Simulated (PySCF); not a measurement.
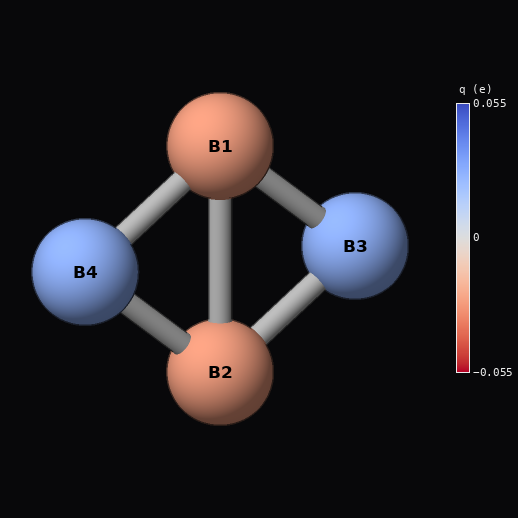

Atoms are coloured by their Mulliken charges. The computed structure is the end point of a PBE0/def2-TZVP optimisation. Method: RKS-based PBE0, B def2-TZVP; non-relativistic; density fitting (PySCF 2.14.0).

List the Mulliken charges.

| atom | value (e) |
| --- | --- |
| B1 | −0.03 |
| B2 | −0.03 |
| B3 | 0.03 |
| B4 | 0.03 |

Mulliken values depend strongly on the basis set and can even reverse the polarity of a bond.

Timing: the PySCF run behind this (4 atoms in its input) took 24 s on 4 threads of Arm Neoverse V2. The host was shared, so the time is rough.
